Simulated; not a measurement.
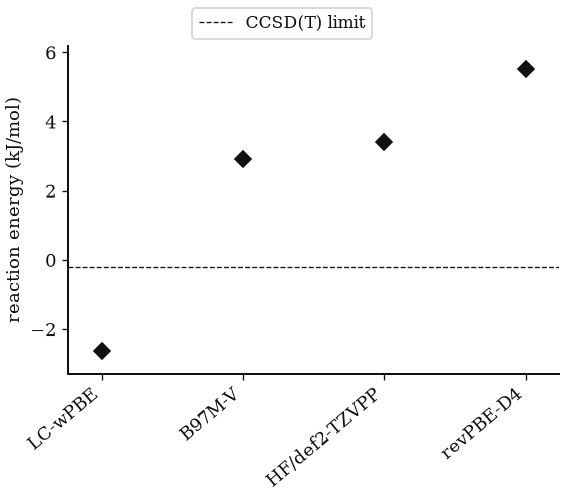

Electronic reaction energy of C₂H₇BClN (CC(Cl)BN) + CH₄ (C) → C₃H₁₀BN (CC(C)BN) + HCl (Cl) (SMILES in brackets) at several levels (functionals in def2-TZVPP unless a basis is named), isolated molecules at PBE0-D4 triple-zeta geometries, minima by their frequencies, no zero-point or thermal terms. The line is frozen-core CCSD(T) at the basis limit (MP2 extrapolated from triple and quadruple zeta, plus CCSD(T) less MP2 in a smaller set). No dispersion term is added to LC-wPBE.

Q: Which level comes closest to the line (CCSD(T) limit), and which misses most?

A: Closest LC-wPBE (−2.6 kJ/mol), against −0.2 kJ/mol; farthest revPBE-D4 (5.5 kJ/mol).

Q: What do zero-point energy and temperature add?

A: Zero-point change −3.1 kJ/mol; at 298.15 K and 1 bar the CCSD(T) limit plus thermal terms gives an enthalpy of reaction of −3.4 and a free energy of −4.0 kJ/mol (harmonic PBE0-D4 modes, ideal gas).

Known limits of this run: one conformer of each flexible molecule.
